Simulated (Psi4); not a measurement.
# C6H12O: single-point calculation

System: C6H12O (n-butyl vinyl ether).
Method: B2PLYP/def2-SVP, RKS (Psi4 1.11).

The geometry comes from this level: PBE0-D4/def2-TZVP.

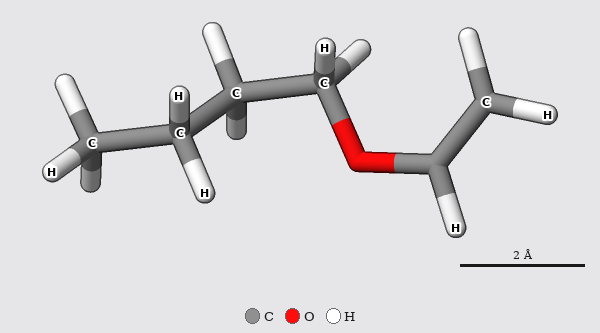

The input geometry (stick view, seen at a tilt). Bond lengths as drawn: C–C 1.33 to 1.52 Å, C–H 1.08 to 1.10 Å and C–O 1.34 to 1.42 Å.

**Results in brief**

```csv
quantity,value
outcome,converged
total energy,−310.477540 hartree
SCF energy,−310.140537 hartree
basis functions,158
HOMO,−7.60 eV
LUMO,2.75 eV
hardware,"1 thread of Intel Xeon @ 2.50GHz (Skylake/Cascade Lake), 189 GiB of memory available, shared host"
wall time,4.5 min
peak memory,1.5 GiB
```

**Input file (input.in)**
```
memory 2200 MB

molecule mol {
  0 1
  C      3.414240    -0.324870    -0.079960
  C      2.455610    -0.400600    -0.999210
  O      1.163470    -0.055510    -0.881370
  C      0.749550     0.455090     0.372190
  C     -0.726340     0.761020     0.303330
  C     -1.596260    -0.467940     0.094160
  C     -3.074990    -0.130800     0.022050
  H      4.411270    -0.647920    -0.344440
  H      3.253820     0.044160     0.923460
  H      2.654060    -0.775970    -1.997840
  H      0.958980    -0.288550     1.153290
  H      1.329180     1.357460     0.604070
  H     -0.900220     1.483200    -0.502040
  H     -1.008790     1.261320     1.236710
  H     -1.417060    -1.176540     0.911390
  H     -1.284250    -0.974230    -0.823550
  H     -3.282730     0.550220    -0.808090
  H     -3.683220    -1.026090    -0.124170
  H     -3.416330     0.356520     0.940020
  symmetry c1
  no_reorient
  no_com
}

set {
  basis                def2-SVP
  puream               true
  e_convergence        1e-09
  d_convergence        1e-08
  scf_type             direct
  dft_radial_points    99
  dft_spherical_points 590
  num_frozen_docc      7
}

result, w = energy("b2plyp", return_wfn=True)
print_variables()
```

Run as:
```bash
psi4 -n 1 input.in input.out
```

**The program's output**
```
Psi4 1.11 release

   => Loading Basis Set <=

    Name: DEF2-SVP
    Role: ORBITAL
    Keyword: BASIS

         ---------------------------------------------------------
                                   SCF
                              RKS Reference
                        1 Threads,   2098 MiB Core
         ---------------------------------------------------------

  ==> Geometry <==

    Molecular point group: c1
    Full point group: C1

    Geometry (in Angstrom), charge = 0, multiplicity = 1:

       Center              X                  Y                   Z               Mass
    ------------   -----------------  -----------------  -----------------  -----------------
         C            3.414240000000    -0.324870000000    -0.079960000000    12.000000000000
         C            2.455610000000    -0.400600000000    -0.999210000000    12.000000000000
         O            1.163470000000    -0.055510000000    -0.881370000000    15.994914619570
         C            0.749550000000     0.455090000000     0.372190000000    12.000000000000
         C           -0.726340000000     0.761020000000     0.303330000000    12.000000000000
         C           -1.596260000000    -0.467940000000     0.094160000000    12.000000000000
         C           -3.074990000000    -0.130800000000     0.022050000000    12.000000000000
         H            4.411270000000    -0.647920000000    -0.344440000000     1.007825032230
         H            3.253820000000     0.044160000000     0.923460000000     1.007825032230
         H            2.654060000000    -0.775970000000    -1.997840000000     1.007825032230
         H            0.958980000000    -0.288550000000     1.153290000000     1.007825032230
         H            1.329180000000     1.357460000000     0.604070000000     1.007825032230
         H           -0.900220000000     1.483200000000    -0.502040000000     1.007825032230
         H           -1.008790000000     1.261320000000     1.236710000000     1.007825032230
         H           -1.417060000000    -1.176540000000     0.911390000000     1.007825032230
         H           -1.284250000000    -0.974230000000    -0.823550000000     1.007825032230
         H           -3.282730000000     0.550220000000    -0.808090000000     1.007825032230
         H           -3.683220000000    -1.026090000000    -0.124170000000     1.007825032230
         H           -3.416330000000     0.356520000000     0.940020000000     1.007825032230

  Running in c1 symmetry.

  Rotational constants: A =      0.29216  B =      0.03386  C =      0.03238 [cm^-1]
  Rotational constants: A =   8758.74290  B =   1015.22146  C =    970.85843 [MHz]
  Nuclear repulsion =  305.591327957412545

  Charge       = 0
  Multiplicity = 1
  Electrons    = 56
  Nalpha       = 28
  Nbeta        = 28

  ==> Algorithm <==

  SCF Algorithm Type is DIRECT.
  DIIS enabled.
  MOM disabled.
  Fractional occupation disabled.
  Guess Type is SAD.
  Energy threshold   = 1.00e-09
  Density threshold  = 1.00e-08
  Integral threshold = 1.00e-12

  ==> Primary Basis <==

  Basis Set: DEF2-SVP
    Blend: DEF2-SVP
    Number of shells: 78
    Number of basis functions: 158
    Number of Cartesian functions: 165
    Spherical Harmonics?: true
    Max angular momentum: 2

  ==> DFT Potential <==

   => LibXC <=

    Version 7.1.2

   => Composite Functional: B2PLYP <=

    B2PLYP Double Hybrid Exchange-Correlation Functional

    Deriv               =              1
    GGA                 =           TRUE
    Meta                =          FALSE

    Exchange Hybrid     =           TRUE
    MP2 Hybrid          =           TRUE

   => Exchange Functionals <=

    0.4700     XC_GGA_X_B88

   => Exact (HF) Exchange <=

    0.5300               HF

   => Correlation Functionals <=

    0.7300     XC_GGA_C_LYP

   => MP2 Correlation <=

    0.2700       MP2

   => LibXC Density Thresholds  <==

    XC_GGA_C_LYP:  1.00E-14
    XC_GGA_X_B88:  1.00E-15

   => Molecular Quadrature <=

    Radial Scheme          =       TREUTLER
    Pruning Scheme         =           NONE
    Nuclear Scheme         =       TREUTLER

    Blocking Scheme        =         OCTREE
    BS radius alpha        =              1
    Pruning alpha          =              1
    Radial Points          =             99
    Spherical Points       =            590
    Total Points           =        1028835
    Total Blocks           =           6910
    Max Points             =            256
    Max Functions          =            142
    Weights Tolerance      =       1.00E-15

   => Loading Basis Set <=

    Name: (DEF2-SVP AUX)
    Role: JKFIT
    Keyword: DF_BASIS_SCF

  Starting with a DF guess...

  ==> Integral Setup <==

  DFHelper Memory: AOs need 0.133 GiB; user supplied 0.133 GiB.
  SCF_SUBTYPE=INCORE selected. In-core MEM_DF algorithm will be used.
  Using in-core AOs.

  ==> MemDFJK: Density-Fitted J/K Matrices <==

    J tasked:                   Yes
    K tasked:                   Yes
    wK tasked:                   No
    Memory [MiB]:               136
    Algorithm:                 Core
    Schwarz Cutoff:           1E-12
    Mask sparsity (%):      10.5272
    Fitting Condition:        1E-10

   => Auxiliary Basis Set <=

  Basis Set: (DEF2-SVP AUX)
    Blend: DEF2-UNIVERSAL-JKFIT
    Number of shells: 247
    Number of basis functions: 743
    Number of Cartesian functions: 867
    Spherical Harmonics?: true
    Max angular momentum: 4

  Cached 33.3% of DFT collocation blocks in 1.051 [GiB].

  Minimum eigenvalue in the overlap matrix is 1.5703224271E-03.
  Reciprocal condition number of the overlap matrix is 2.3587877431E-04.
    Using symmetric orthogonalization.

  ==> Pre-Iterations <==

  SCF Guess: Superposition of Atomic Densities via on-the-fly atomic UHF (no occupation information).

   -------------------------
    Irrep   Nso     Nmo
   -------------------------
     A        158     158
   -------------------------
    Total     158     158
   -------------------------

  ==> Iterations <==

                           Total Energy        Delta E     RMS |[F,P]|

   @DF-RKS iter SAD:  -309.41548792416023   -3.09415e+02   0.00000e+00
   @DF-RKS iter   1:  -309.82501042912196   -4.09523e-01   4.72154e-03 DIIS/ADIIS
   @DF-RKS iter   2:  -309.96225463176012   -1.37244e-01   3.66295e-03 DIIS/ADIIS
   @DF-RKS iter   3:  -310.13923935017999   -1.76985e-01   2.94992e-04 DIIS/ADIIS
   @DF-RKS iter   4:  -310.14022163312922   -9.82283e-04   1.50996e-04 DIIS/ADIIS
   @DF-RKS iter   5:  -310.14051037117332   -2.88738e-04   3.00003e-05 DIIS
   @DF-RKS iter   6:  -310.14052118463934   -1.08135e-05   1.44669e-05 DIIS
   @DF-RKS iter   7:  -310.14052357852501   -2.39389e-06   2.53925e-06 DIIS
   @DF-RKS iter   8:  -310.14052367476125   -9.62362e-08   1.38055e-06 DIIS
   @DF-RKS iter   9:  -310.14052369723487   -2.24736e-08   3.47645e-07 DIIS
   @DF-RKS iter  10:  -310.14052369929772   -2.06285e-09   6.55899e-08 DIIS
   @DF-RKS iter  11:  -310.14052369937230   -7.45786e-11   2.18967e-08 DIIS
   @DF-RKS iter  12:  -310.14052369937849   -6.19593e-12   5.37202e-09 DIIS

  DF guess converged.

  ==> DirectJK: Integral-Direct J/K Matrices <==

    J tasked:                  Yes
    K tasked:                  Yes
    wK tasked:                  No
    Integrals threads:           1
    Screening Type:           CSAM
    Screening Cutoff:        1E-12
    Incremental Fock:           No

   @RKS iter  13:  -310.14053682846742   -3.10141e+02   1.56312e-06 DIIS
   @RKS iter  14:  -310.14053685257818   -2.41108e-08   2.13867e-07 DIIS
   @RKS iter  15:  -310.14053685304782   -4.69640e-10   9.98353e-08 DIIS
   @RKS iter  16:  -310.14053685314303   -9.52127e-11   3.60925e-08 DIIS
   @RKS iter  17:  -310.14053685315861   -1.55751e-11   9.48505e-09 DIIS
  Energy and wave function converged.

  ==> Post-Iterations <==

   Electrons on quadrature grid:
      Ntotal   =   56.0000052112 ; deviation = 5.211e-06

    Orbital Energies [Eh]
    ---------------------

    Doubly Occupied:

       1A    -19.752182     2A    -10.680119     3A    -10.674913
       4A    -10.618921     5A    -10.613777     6A    -10.611144
       7A    -10.605451     8A     -1.199750     9A     -0.914946
      10A     -0.859715    11A     -0.823295    12A     -0.740202
      13A     -0.678369    14A     -0.639748    15A     -0.588159
      16A     -0.557359    17A     -0.547763    18A     -0.523828
      19A     -0.493664    20A     -0.465438    21A     -0.451928
      22A     -0.438740    23A     -0.424399    24A     -0.409544
      25A     -0.395303    26A     -0.385224    27A     -0.379495
      28A     -0.279123

    Virtual:

      29A      0.101195    30A      0.108048    31A      0.125101
      32A      0.140988    33A      0.144303    34A      0.161553
      35A      0.163379    36A      0.189930    37A      0.194671
      38A      0.205224    39A      0.210864    40A      0.214564
      41A      0.219780    42A      0.254556    43A      0.298145
      44A      0.310847    45A      0.320890    46A      0.347069
      47A      0.410329    48A      0.472160    49A      0.496915
      50A      0.500793    51A      0.509900    52A      0.519224
      53A      0.545223    54A      0.572676    55A      0.576181
      56A      0.606754    57A      0.612406    58A      0.641179
      59A      0.668599    60A      0.712217    61A      0.726467
      62A      0.729681    63A      0.738836    64A      0.749673
      65A      0.759256    66A      0.768159    67A      0.774351
      68A      0.777347    69A      0.784000    70A      0.787616
      71A      0.795611    72A      0.801795    73A      0.804518
      74A      0.811738    75A      0.831513    76A      0.863815
      77A      0.891246    78A      0.923503    79A      1.014538
      80A      1.073512    81A      1.079810    82A      1.108419
      83A      1.200030    84A      1.219274    85A      1.252015
      86A      1.289512    87A      1.319843    88A      1.335108
      89A      1.358702    90A      1.368784    91A      1.459635
      92A      1.474237    93A      1.486170    94A      1.583468
      95A      1.618843    96A      1.657253    97A      1.664696
      98A      1.709952    99A      1.771848   100A      1.779222
     101A      1.796300   102A      1.831154   103A      1.848013
     104A      1.872969   105A      1.882205   106A      1.890223
     107A      1.904741   108A      1.908202   109A      1.919555
     110A      1.928996   111A      1.948285   112A      1.973798
     113A      1.987878   114A      1.992575   115A      2.010865
     116A      2.014666   117A      2.035843   118A      2.047368
     119A      2.065203   120A      2.120109   121A      2.122647
     122A      2.165086   123A      2.194836   124A      2.205149
     125A      2.297838   126A      2.314420   127A      2.368123
     128A      2.415597   129A      2.439794   130A      2.459748
     131A      2.500815   132A      2.526189   133A      2.547403
     134A      2.573649   135A      2.579919   136A      2.632575
     137A      2.657821   138A      2.707183   139A      2.749498
     140A      2.772788   141A      2.848985   142A      2.860056
     143A      2.946058   144A      2.981595   145A      2.986774
     146A      3.000667   147A      3.046338   148A      3.076040
     149A      3.101550   150A      3.122214   151A      3.183679
     152A      3.184336   153A      3.228462   154A      3.266103
     155A      3.273252   156A      3.348667   157A      3.661666
     158A      3.780697

    Final Occupation by Irrep:
              A
    DOCC [    28 ]
    NA   [    28 ]
    NB   [    28 ]

  @RKS Final Energy:  -310.14053685315861

   => Energetics <=

    Nuclear Repulsion Energy =            305.5913279574125454
    One-Electron Energy =               -1024.2550979391535293
    Two-Electron Energy =                 430.3627931160008302
    DFT Exchange-Correlation Energy =     -21.8395599874184434
    Empirical Dispersion Energy =           0.0000000000000000
    VV10 Nonlocal Energy =                  0.0000000000000000
    Total Energy =                       -310.1405368531586078

Computation Completed

Properties will be evaluated at   0.000000,   0.000000,   0.000000 [a0]

Properties computed using the SCF density matrix

 Multipole Moments:

 ------------------------------------------------------------------------------------
     Multipole            Electronic (a.u.)      Nuclear  (a.u.)        Total (a.u.)
 ------------------------------------------------------------------------------------

 L = 1.  Multiply by 2.5417464519 to convert [e a0] to [Debye]
 Dipole X            :        -27.0270044           26.9348901           -0.0921143
 Dipole Y            :          1.8616740           -1.7557445            0.1059295
 Dipole Z            :         14.6742891          -14.3747498            0.2995393
 Magnitude           :                                                    0.3308019

 ------------------------------------------------------------------------------------

	total time  =        262 seconds =       4.37 minutes

   => Loading Basis Set <=

    Name: (DEF2-SVP AUX)
    Role: RIFIT
    Keyword: DF_BASIS_MP2

	 --------------------------------------------------------
	                          DF-MP2
	      2nd-Order Density-Fitted Moller-Plesset Theory
	              RMP2 Wavefunction,   1 Threads

	 --------------------------------------------------------

   => Auxiliary Basis Set <=

  Basis Set: (DEF2-SVP AUX)
    Blend: DEF2-SVP-RI
    Number of shells: 184
    Number of basis functions: 504
    Number of Cartesian functions: 565
    Spherical Harmonics?: true
    Max angular momentum: 3

	 --------------------------------------------------------
	                 NBF =   158, NAUX =   504
	 --------------------------------------------------------
	   CLASS    FOCC     OCC    AOCC    AVIR     VIR    FVIR
	   PAIRS       7      28      21     130     130       0
	 --------------------------------------------------------

	-----------------------------------------------------------
	 ==================> DF-MP2 Energies <====================
	-----------------------------------------------------------
	 Reference Energy          =    -310.1405368531586078 [Eh]
	 Singles Energy            =      -0.0000000000000000 [Eh]
	 Same-Spin Energy          =      -0.2974303160936418 [Eh]
	 Opposite-Spin Energy      =      -0.9507284215958851 [Eh]
	 Correlation Energy        =      -1.2481587376895269 [Eh]
	 Total Energy              =    -311.3886955908481582 [Eh]
	-----------------------------------------------------------
	 ================> DF-SCS-MP2 Energies <==================
	-----------------------------------------------------------
	 SCS Same-Spin Scale       =       0.3333333333333333 [-]
	 SCS Opposite-Spin Scale   =       1.2000000000000000 [-]
	 SCS Same-Spin Energy      =      -0.0991434386978806 [Eh]
	 SCS Opposite-Spin Energy  =      -1.1408741059150620 [Eh]
	 SCS Correlation Energy    =      -1.2400175446129427 [Eh]
	 SCS Total Energy          =    -311.3805543977715615 [Eh]
	-----------------------------------------------------------

    B2PLYP Energy Summary
    ---------------------
    DFT Reference Energy                  =  -310.1405368531586078
    Scaled MP2 Correlation                =    -0.3370028591761723
    @Final double-hybrid DFT total energy =  -310.4775397123347602

	total time  =          2 seconds =       0.03 minutes

  Variable Map:
  ----------------------------------------------------------------------------
  "B2PLYP DOUBLE-HYBRID CORRECTION ENERGY" =>      -0.337002859176
  "B2PLYP TOTAL ENERGY"                    =>    -310.477539712335
  "CURRENT ENERGY"                         =>    -310.477539712335
  "CURRENT REFERENCE ENERGY"               =>    -310.140536853159
  "DD SOLVATION ENERGY"                    =>       0.000000000000
  "DFT FUNCTIONAL TOTAL ENERGY"            =>    -310.140536853159
  "DFT TOTAL ENERGY"                       =>    -310.477539712335
  "DFT VV10 ENERGY"                        =>       0.000000000000
  "DFT XC ENERGY"                          =>     -21.839559987418
  "DOUBLE-HYBRID CORRECTION ENERGY"        =>      -0.337002859176
  "GRID ELECTRONS ALPHA"                   =>      28.000002605609
  "GRID ELECTRONS BETA"                    =>      28.000002605609
  "GRID ELECTRONS TOTAL"                   =>      56.000005211218
  "NUCLEAR REPULSION ENERGY"               =>     305.591327957413
  "ONE-ELECTRON ENERGY"                    =>   -1024.255097939154
  "PCM POLARIZATION ENERGY"                =>       0.000000000000
  "PE ENERGY"                              =>       0.000000000000
  "SCF ITERATION ENERGY"                   =>    -310.140536853159
  "SCF ITERATIONS"                         =>      17.000000000000
  "SCF TOTAL ENERGY"                       =>    -310.140536853159
  "TWO-ELECTRON ENERGY"                    =>     430.362793116001
  "XC GRID RADIAL POINTS"                  =>      99.000000000000
  "XC GRID SPHERICAL POINTS"               =>     590.000000000000
  "XC GRID TOTAL POINTS"                   => 1028835.000000000000

  Array Variable Map:
  ----------------------------------------------------------------------------
  "CURRENT DIPOLE"                         =>      -0.092114318659 ... 0.299539289997 1 by 3
  "SCF DIPOLE"                             =>      -0.092114318659 ... 0.299539289997 1 by 3
  "SCF TOTAL ENERGIES"                     =>    -310.140536828467 ... -310.140536853159 1 by 5

    Psi4 run time: 0:04:24.80
```

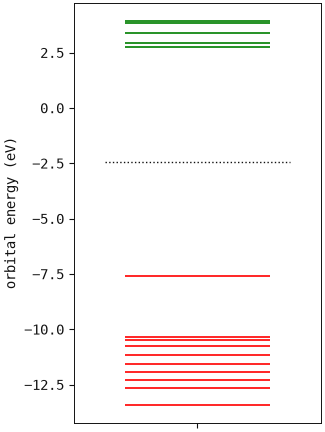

Orbital energies near the frontier; the dotted line parts filled from empty levels, and levels within 0.02 eV of each other stand side by side. Highest filled −7.60 eV, lowest empty 2.75 eV, 10.35 eV apart.
